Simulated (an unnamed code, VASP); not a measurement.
# TeWSe: VASP beside the unnamed code

Wanted: the spread between two codes on one cell, functional and k mesh. The structure shown is the end of the VASP relaxation below.

Calculated with the unnamed code; plane waves, with VASP 6.6.1 beside it; single point at PBE and band structure at PBE.

### 1. Set-up

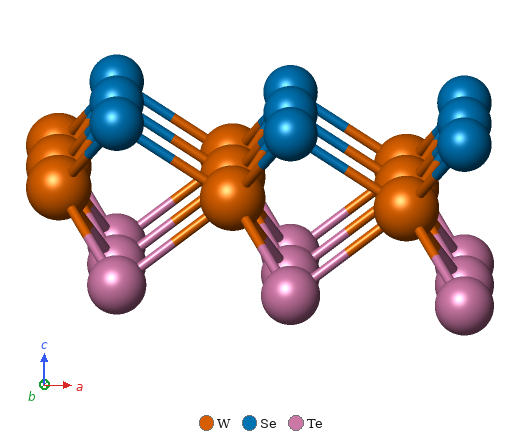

Start, viewed nearly edge on; tungsten orange, selenium blue, tellurium pink. 3×3×1 cells are drawn.

The cell holds 3 atoms: 1 W, 1 Se and 1 Te. Cell: a = 3.927 Å, b = 3.927 Å, c = 12.000 Å, α = 90.0°, β = 90.0°, γ = 120.0°. Vacuum lies along c.

Coordinates:

```xyz
3
Lattice="3.9269 0.0000 0.0000 -1.9634 3.4008 0.0000 0.0000 0.0000 12.0000" Properties=species:S:1:pos:R:3
W     0.0000    2.2672    6.0814
Se    1.9634    1.1336    7.5450
Te    1.9634    1.1336    4.3736
```

### 2. VASP: relaxation, PBE

This run makes the geometry at which the two programs are then compared.

Lines of VASP's logs that name or quote its potential files are left out.

File INCAR:

```
SYSTEM = TeWSe
PREC = Accurate
ENCUT = 400
EDIFF = 1E-06
NELM = 100
ISMEAR = 0
SIGMA = 0.05
LREAL = .FALSE.
ALGO = Normal
GGA = PE
NBANDS = 15
LASPH = .TRUE.
LWAVE = .FALSE.
LCHARG = .FALSE.
KPAR = 4
IBRION = 2
NSW = 60
ISIF = 2
EDIFFG = -0.01
```

File POSCAR:

```
TeWSe
1.0
    3.9268812750      0.0000000000      0.0000000000
   -1.9634406375      3.4007789418      0.0000000000
    0.0000000000      0.0000000000     12.0000000000
W Se Te
1 1 1
Direct
    0.3333333333      0.6666666667      0.5000000000
    0.6666666667      0.3333333333      0.6597550126
    0.6666666667      0.3333333333      0.3402449875
```

File KPOINTS:

```
Automatic mesh
0
Gamma
6 6 1
0 0 0
```

The projector-augmented-wave data sets are W, Se and Te (PBE family, release 64).

Started as:

```sh
$ mpirun -np 8 vasp_std
```

Numbers of over 12 decimals in the logs are rounded to 6 here.

Log:

```text
[banner, memory and clock lines left out]
running    8 mpi-ranks, on    1 nodes
 distrk:  each k-point on    2 cores,    4 groups
 distr:  one band on    1 cores,    2 groups

 POSCAR found type information on POSCAR W SeTe
 POSCAR found :  3 types and       3 ions
|                                                                             |
|           W    W    AA    RRRRR   N    N  II  N    N   GGGG   !!!           |
|           W    W   A  A   R    R  NN   N  II  NN   N  G    G  !!!           |
|           W    W  A    A  R    R  N N  N  II  N N  N  G       !!!           |
|           W WW W  AAAAAA  RRRRR   N  N N  II  N  N N  G  GGG   !            |
|           WW  WW  A    A  R   R   N   NN  II  N   NN  G    G                |
|           W    W  A    A  R    R  N    N  II  N    N   GGGG   !!!           |
|                                                                             |
|     For optimal performance we recommend to set                             |
|       NCORE = 2 up to number-of-cores-per-socket                            |
|     NCORE specifies how many cores store one orbital (NPAR=cpu/NCORE).      |
|     This setting can greatly improve the performance of VASP for DFT.       |
|     The default, NCORE=1 might be grossly inefficient on modern             |
|     multi-core architectures or massively parallel machines. Do your        |
|     Unfortunately you need to use the default for GW and RPA                |
|     calculations (for HF NCORE is supported but not extensively tested      |
|     yet).                                                                   |
|                                                                             |

 LDA part: xc-table for (Slater+PW92), standard interpolation
|                                                                             |
|           W    W    AA    RRRRR   N    N  II  N    N   GGGG   !!!           |
|           W    W   A  A   R    R  NN   N  II  NN   N  G    G  !!!           |
|           W    W  A    A  R    R  N N  N  II  N N  N  G       !!!           |
|           W WW W  AAAAAA  RRRRR   N  N N  II  N  N N  G  GGG   !            |
|           WW  WW  A    A  R   R   N   NN  II  N   NN  G    G                |
|           W    W  A    A  R    R  N    N  II  N    N   GGGG   !!!           |
|                                                                             |
|     The number of bands has been changed from the values supplied in        |
|     The orbitals not found in the WAVECAR file will be initialized with     |
|     random numbers, which is usually adequate. For correlated               |
|     calculations, however, you should redo the groundstate calculation.     |
|     I found NBANDS = 15. Now, NBANDS = 16.                                  |
|                                                                             |

 POSCAR, INCAR and KPOINTS ok, starting setup
 FFT: planning ... GRIDC
 FFT: planning ... GRID_SOFT
 FFT: planning ... GRID
 WAVECAR not read
 entering main loop
       N       E                     dE             d eps       ncg     rms          rms(c)
DAV:   1     0.720622953590E+02    0.72062E+02   -0.55209E+03   224   0.702E+02
DAV:   2    -0.125391472222E+02   -0.84601E+02   -0.78809E+02   320   0.133E+02
DAV:   3    -0.198246103864E+02   -0.72855E+01   -0.72296E+01   304   0.443E+01
DAV:   4    -0.199728136283E+02   -0.14820E+00   -0.14813E+00   304   0.744E+00
DAV:   5    -0.199744601541E+02   -0.16465E-02   -0.16465E-02   328   0.719E-01    0.112E+01
DAV:   6    -0.191814212494E+02    0.79304E+00   -0.69050E+00   328   0.158E+01    0.740E+00
DAV:   7    -0.182034339638E+02    0.97799E+00   -0.32819E+00   328   0.121E+01    0.366E+00
DAV:   8    -0.180603141446E+02    0.14312E+00   -0.39537E-01   296   0.393E+00    0.533E-01
DAV:   9    -0.180582448362E+02    0.20693E-02   -0.48227E-02   312   0.121E+00    0.427E-01
DAV:  10    -0.180564333850E+02    0.18115E-02   -0.16101E-03   312   0.227E-01    0.254E-01
DAV:  11    -0.180549340127E+02    0.14994E-02   -0.15383E-03   304   0.204E-01    0.971E-02
DAV:  12    -0.180547326869E+02    0.20133E-03   -0.29003E-04   328   0.918E-02    0.670E-02
DAV:  13    -0.180547567434E+02   -0.24057E-04   -0.59618E-04   232   0.129E-01    0.371E-02
DAV:  14    -0.180548202516E+02   -0.63508E-04   -0.38833E-05   256   0.419E-02    0.228E-02
DAV:  15    -0.180548801431E+02   -0.59892E-04   -0.17918E-05   224   0.304E-02    0.161E-02
DAV:  16    -0.180549082103E+02   -0.28067E-04   -0.13685E-05   256   0.241E-02    0.114E-02
DAV:  17    -0.180549166063E+02   -0.83960E-05   -0.34618E-06   280   0.101E-02    0.712E-03
DAV:  18    -0.180549170153E+02   -0.40895E-06   -0.64493E-07   224   0.621E-03
   1 F= -.18054917E+02 E0= -.18054917E+02  d E =-.180549E+02
[...]
2 F= -.18827508E+02 E0= -.18827508E+02  d E =-.772591E+00
[...]
3 F= -.19245683E+02 E0= -.19244882E+02  d E =-.119077E+01
[...]
4 F= -.19245692E+02 E0= -.19244796E+02  d E =-.119078E+01
[...]
5 F= -.19251672E+02 E0= -.19250885E+02  d E =-.597931E-02
[...]
6 F= -.19252497E+02 E0= -.19251705E+02  d E =-.680465E-02
 curvature:  -0.48 expect dE=-0.134E-03 dE for cont linesearch -0.281E-07
 trial: gam=-0.01227 g(F)=  0.280E-03 g(S)=  0.000E+00 ort =-0.295E-04 (trialstep = 0.119E+01)
 search vector abs. value=  0.283E-03
 bond charge predicted
       N       E                     dE             d eps       ncg     rms          rms(c)
DAV:   1    -0.192526509201E+02   -0.15404E-03   -0.15466E-02   224   0.637E-01    0.573E-02
DAV:   2    -0.192526906998E+02   -0.39780E-04   -0.57696E-04   256   0.145E-01    0.425E-02
DAV:   3    -0.192526886816E+02    0.20182E-05   -0.10394E-05   304   0.244E-02    0.247E-02
DAV:   4    -0.192526869901E+02    0.16915E-05   -0.32275E-06   256   0.121E-02    0.108E-02
DAV:   5    -0.192526860426E+02    0.94750E-06   -0.77181E-07   248   0.674E-03
   7 F= -.19252686E+02 E0= -.19251900E+02  d E =-.189149E-03
 trial-energy change:   -0.000189  1 .order   -0.000194   -0.000335   -0.000053
 step:   1.4494(harm=  1.4182)  dis= 0.00425  next Energy=   -19.252692 (dE=-0.195E-03)
 reached required accuracy - stopping structural energy minimisation
```

OUTCAR, selected parts (step 2):

```text
ion  position               nearest neighbor table
   1  0.333  0.667  0.500-   3 2.97   3 2.97   3 2.97   2 2.97   2 2.97   2 2.97
   2  0.667  0.333  0.660-   1 2.97   1 2.97   1 2.97
   3  0.667  0.333  0.340-   1 2.97   1 2.97   1 2.97

  LATTYP: Found a hexagonal cell.
 ALAT       =     3.9268812750
 C/A-ratio  =     3.0558601495

 Subroutine GETGRP returns: Found  6 space group operations
 (whereof  6 operations were pure point group operations)

The static configuration has the point symmetry C_3v.

 Found      7 irreducible k-points:

   k-points           NKPTS =      7   k-points in BZ     NKDIM =      7   number of bands    NBANDS=     16

   dimension x,y,z NGX =    28 NGY =   28 NGZ =   80
   dimension x,y,z NGXF=    56 NGYF=   56 NGZF=  160

   ENCUT  =  400.0 eV  29.40 Ry    5.42 a.u.   6.40  6.40 19.57*2*pi/ulx,y,z

   NELECT =      18.0000    total number of electrons

 k-points in reciprocal lattice and weights: Automatic mesh
   0.00000000  0.00000000  0.00000000       0.028
   0.16666667 -0.00000000  0.00000000       0.167
   0.33333333 -0.00000000  0.00000000       0.167
   0.50000000  0.00000000  0.00000000       0.083
   0.16666667  0.16666667  0.00000000       0.167
   0.33333333  0.16666667  0.00000000       0.333
   0.33333333  0.33333333  0.00000000       0.056

 average (electrostatic) potential at core
       1 -46.5275       2 -58.5695       3 -94.5704

 E-fermi :  -0.1095

 k-point     1 :       0.0000    0.0000    0.0000
  band No.  band energies     occupation
    ...
      4      -3.2213      2.00000
      5      -3.2213      2.00000
      6      -1.8771      2.00000
      7      -1.8771      2.00000
      8      -1.0713      2.00000
      9       0.1739      0.00000
     10       1.6674      0.00000
     11       1.6674      0.00000
     12       2.1332      0.00000
     13       2.1332      0.00000
    ...

 k-point     2 :       0.1667   -0.0000    0.0000
  band No.  band energies     occupation
    ...
      5      -3.0705      2.00000
      6      -2.4705      2.00000
      7      -2.1574      2.00000
      8      -0.9306      2.00000
      9      -0.2399      1.99978
     10       1.3814      0.00000
     11       1.6166      0.00000
     12       1.6589      0.00000
     13       2.1671      0.00000
     14       3.6858      0.00000
    ...

 k-point     3 :       0.3333   -0.0000    0.0000
  band No.  band energies     occupation
    ...
      5      -3.4282      2.00000
      6      -3.0065      2.00000
      7      -2.2663      2.00000
      8      -1.1718      2.00000
      9      -0.8475      2.00000
     10       0.9176      0.00000
     11       1.0744      0.00000
     12       1.9730      0.00000
     13       2.7907      0.00000
     14       4.0432      0.00000
    ...

  Total       -8.6272591     -8.6272591      0.0321387      0.0000000      0.0000000      0.0000000
  in kB      -86.2533567    -86.2533567      0.3213156      0.0000000      0.0000000      0.0000000
  external PRESSURE =     -57.3951326 kB  Pullay stress =       0.0000000 kB

  energy-cutoff  :      400.00
  volume of cell :      160.25
      direct lattice vectors                 reciprocal lattice vectors
     3.926881275  0.000000000  0.000000000     0.254655012  0.147025140  0.000000000
    -1.963440637  3.400778942  0.000000000     0.000000000  0.294050280  0.000000000
     0.000000000  0.000000000 12.000000000     0.000000000  0.000000000  0.083333333

 POSITION                                       TOTAL-FORCE (eV/Angst)
 -----------------------------------------------------------------------------------
     -0.00000      2.26719      6.08141        -0.000000      0.000000     -0.002706
      1.96344      1.13359      7.54501         0.000000     -0.000000      0.009478
      1.96344      1.13359      4.37358        -0.000000      0.000000     -0.006772
 -----------------------------------------------------------------------------------
    total drift:                                0.000000     -0.000000      0.000343

  FREE ENERGIE OF THE ION-ELECTRON SYSTEM (eV)
  ---------------------------------------------------
  free  energy   TOTEN  =       -19.2526860426 eV

  energy  without entropy=      -19.2511136594  energy(sigma->0) =      -19.25189985

 reached required accuracy - stopping structural energy minimisation

[... 3 further parts left out ...]
```

CONTCAR:

```
TeWSe
   1.00000000000000
     3.9268812749999999    0.0000000000000000    0.0000000000000000
    -1.9634406375000000    3.4007789418000001    0.0000000000000000
     0.0000000000000000    0.0000000000000000   12.0000000000000000
  W               Se              Te
     1     1     1
Direct
     0.3333333332999970    0.6666666667000030    0.5067845255229472
     0.6666666667000030    0.3333333332999970    0.6287504953369227
     0.6666666667000030    0.3333333332999970    0.3644649792401322
```

### 3. The unnamed code: single point, PBE

The unnamed code runs on its default PAW (the set named soft_2) files.

The same cell, functional, mesh and smearing now go to the unnamed code, which takes its cutoff from its data sets.

File input.yaml:

```yaml
crystal:
  lattice:
    - [3.92688127, 0.0, 0.0]
    - [-1.96344064, 3.40077894, 0.0]
    - [0.0, 0.0, 12.0]
  atoms:
    - { symbol: W, position: [0.33333333, 0.66666667, 0.50678453] }
    - { symbol: Se, position: [0.66666667, 0.33333333, 0.6287505] }
    - { symbol: Te, position: [0.66666667, 0.33333333, 0.36446498] }
hamiltonian:
  xc: pbe
  pseudopotentials: { kind: paw }
kpoints:
  mp_grid: { grid: [6, 6, 1] }
scf:
  occupations: { method: gaussian, width: 0.05 }
  n_extra_bands: 4
output:
  forces: true
  eigenvalues: true
```

Started as:

```sh
$ dft run input.yaml --threads 2 --pin off --max-ram 4608MiB --backend cpu --events-out ev --progress --plain --runs-dir out
```

Log:

```text
scf.n_extra_bands = 4 over 23 filled bands (N_el = 46.0): the run solves 27 bands
Engine: dft, aarch64-unknown-linux-gnu
Pseudopotentials: kind: paw
Pseudopotential: W, paw, valence charge 14, recommended cutoff 420 eV (normal), W.paw
Pseudopotential: Se, paw, valence charge 16, recommended cutoff 420 eV (normal), Se.paw
Pseudopotential: Te, paw, valence charge 16, recommended cutoff 420 eV (normal), Te.paw
Functional definition: PBE
  parameter kappa = 0.804
  parameter beta = 0.066725
  exchange = pbe_x(kappa = kappa, mu = beta*pi^2/3)
  correlation = pbe_c(beta = beta)
Crystal: 3 atoms, lattice volume = 160.253 Å³
Basis set: ecut = 420 eV, 3173 PW (Γ), exchange–correlation on 54×54×162 points (8 copies of the dense FFT grid, shifted against one another)
Bands: 27, of which v1, the nominal top of the filled ones, is band 23 counted from 1 (22 counted from 0)
Symmetry: 6 space group operations
Space group: P3m1 (ITA 156), of the structure as read, at distance tolerance 5.4e-5 Å
k-points: 7 of 36 (time reversal used)
Non-local potential: W, projectors of the file, l = 0: 3, l = 1: 2, l = 2: 2, l = 3: 1
Non-local potential: Se, projectors of the file, l = 0: 2, l = 1: 2, l = 2: 3, l = 3: 1
Non-local potential: Te, projectors of the file, l = 0: 2, l = 1: 2, l = 2: 2, l = 3: 2
PAW form: soft (Blöchl's): semilocal exchange-correlation on the pseudo side does not see the compensation charge
PAW one-centre angular grid: W, 590 points (default); XC on 64 Gauss nodes
PAW one-centre angular grid: Se, 590 points (default); XC on 64 Gauss nodes
PAW one-centre angular grid: Te, 590 points (default); XC on 64 Gauss nodes
Initial density: superposition of atomic densities (neutral atoms: chi_scale 0, normalization atom), corrected by the library's trained network
Initial wavefunctions: pseudopotential atomic-orbital guess
Functional: x = pbe(κ = 0.804, μ = 0.219515), c = pbe(β = 0.066725)
SCF iter   1: F=—  HF=-22833.493904 eV  |F-HF|=—  |Δ(HF+E_count)|=         —  Δρ=3.81e-3  dr2=2.45e-2  ethr=1.77e-3  ⟨swp⟩=6.9  Hψ=820  notcnv=0
preconditioner: auto → LDOS  [insulator: Δε(μ)=0.264 eV  Ē_g=6.568 eV  σ=0.050 eV  W_gap=0.50  n_scr=38 (ndim 8)  ℏωp=12.4 eV  f_vac=0.479  D(μ)=1.25/eV (n_scr^D=4)  ε∞_Penn≈4.6  β→1.0]
SCF iter   2: F=—  HF=-22833.510826 eV  |F-HF|=—  |Δ(HF+E_count)|=   1.69e-2  Δρ=2.63e-3  dr2=6.83e-2  ethr=5.32e-5  ⟨swp⟩=3.0  Hψ=344  notcnv=0  defer=1
SCF iter   3: F=—  HF=-22833.505812 eV  |F-HF|=—  |Δ(HF+E_count)|=   5.01e-3  Δρ=2.02e-3  dr2=3.58e-2  ethr=5.32e-5  ⟨swp⟩=3.0  Hψ=298  notcnv=0  defer=1
SCF iter   4: F=—  HF=-22833.501292 eV  |F-HF|=—  |Δ(HF+E_count)|=   4.52e-3  Δρ=5.28e-4  dr2=2.91e-3  ethr=5.32e-5  ⟨swp⟩=2.0  Hψ=250  notcnv=0  defer=1
SCF iter   5: F=—  HF=-22833.500902 eV  |F-HF|=—  |Δ(HF+E_count)|=   3.90e-4  Δρ=1.55e-4  dr2=1.28e-4  ethr=6.32e-6  ⟨swp⟩=2.0  Hψ=212  notcnv=0  defer=1
SCF iter   6: F=—  HF=-22833.500887 eV  |F-HF|=—  |Δ(HF+E_count)|=   1.57e-5  Δρ=3.29e-5  dr2=3.27e-6  ethr=2.79e-7  ⟨swp⟩=2.0  Hψ=248  notcnv=0  defer=1
SCF iter   7: F=—  HF=-22833.500886 eV  |F-HF|=—  |Δ(HF+E_count)|=   1.19e-6  Δρ=1.15e-5  dr2=1.61e-7  ethr=7.11e-9  ⟨swp⟩=2.6  Hψ=356  notcnv=0  defer=1
SCF iter   8: F=-22833.500886 eV  HF=-22833.500886 eV  |F-HF|=4.49e-9  |Δ(HF+E_count)|=   1.08e-7  Δρ=2.72e-6  dr2=1.02e-8  ethr=2.17e-10  ⟨swp⟩=8.0  Hψ=902  notcnv=0
SCF 1 converged in 8 iterations: F = -22833.500886 eV  dr2 = 1.02e-8
  greatest PAW one-centre occupation: 1.000 electrons in one spin orbital (limit 2), on the Se atom at site 1 (counted from 0), in its partial waves of l = 2
SCF converged after 8 iterations
Free energy (F): -22833.500886 eV
Harris-Foulkes:  -22833.500886 eV  (|F-HF|=4.49e-9)
Internal energy: -22833.499317 eV  (E = F + TS)
E sigma→0 (E₀):  -22833.500101 eV
Entropy (-TS):   -0.001569 eV (-0.523 meV/atom)
Fermi energy:    2.699926 eV
--- Per-component energies (eV) ---
  E_band       = -1188.797219
  E_kinetic    = 739.623942
  E_local      = -14625.902378  (includes V_loc(G=0)·N_el)
  E_nonlocal   = -903.241009
  E_hartree    = 7161.646380
  E_xc         = -490.349826
  E_vxc        = -434.357449  (∫ρ·V_xc dr)
  E_paw        = -15137.294293  (= ΣΔE_a)
  E_vpaw       = -288.208186  (= ΣTr[D̂ρ^β])
  E_aug_tail   = -0.000839  (compensation charges beyond the density's cutoff)
  E_ewald      = 422.018706
  E_smearing   = -0.001569  (= −TS)
  E_closure    = -0.000000  (closes the sum)
  Σ components = -22833.500886   (vs F -22833.500886, Δ=0.00e0)
--- Forces (eV/Å), atoms counted from 1 ---
  atom   1  W      0.00000000     0.00000000     0.00173976
  atom   2  Se     0.00000000    -0.00000000     0.06741224
  atom   3  Te    -0.00000000    -0.00000000    -0.06914905
  max |Σ_I F_I| component: 2.95e-6 eV/Å
--- Band table (eV; the first three rows and the last of 7) ---
  k-point 0: bands = [... 19 lower, 0.9149, 0.9149, 1.7084, 2.9741, 4.4627, 4.4627, 4.9298, 4.9298]
  k-point 1: bands = [... 19 lower, 0.3159, 0.6346, 1.8489, 2.5578, 4.1829, 4.4210, 4.4682, 4.9638]
  k-point 2: bands = [... 19 lower, -0.2239, 0.5257, 1.6133, 1.9456, 3.7317, 3.8897, 4.7802, 5.5978]
  k-point 6: bands = [... 19 lower, -0.8833, 0.0185, 1.3347, 2.1044, 2.6999, 4.4219, 5.2046, 5.5457]
```

The job ended after 3 s (2 threads of Arm Neoverse N1, shared host; peak memory 0.38 GiB).

### 4. Differences

Known differences besides the PAW data sets themselves: the data sets hold 46 valence electrons in the unnamed code (default PAW (the set named soft_2) files) and 18 in VASP; the cutoff is 420 eV in the unnamed code and 400 eV in VASP. Total energies have different zeros and are not compared.

At this near-relaxed geometry the largest component of a force difference is 62 meV/Å.

### 5. Looking for the cause

The difference is large enough to ask for its cause, so further runs change the set-up of one program at a time, as the table lists.

```tsv
run	r.m.s. force difference (meV/Å)
as above	28
The unnamed code's larger PAW set (cutoff 880 eV)	31
norm-conserving potentials (cutoff 1170 eV)	27
```

Wall times of the further runs, in the table's order: the unnamed code 14 s and the unnamed code 12 s, on 2 threads of Arm Neoverse N1, shared host.

(Part 1 of 2 ends here.)

[Lines on the potential files, build, host, timing and source positions are cut from VASP's logs without a mark.]

[Logs are printed without paths, hosts, clocks, repeated set-up lines and the standing remarks that a program may print on its own settings, such as how far it seeks lower states.]

[Hosts, paths, dates, database ids (printed as entryN), source tags and the programs' standing remarks are cut or masked in the printed files.]
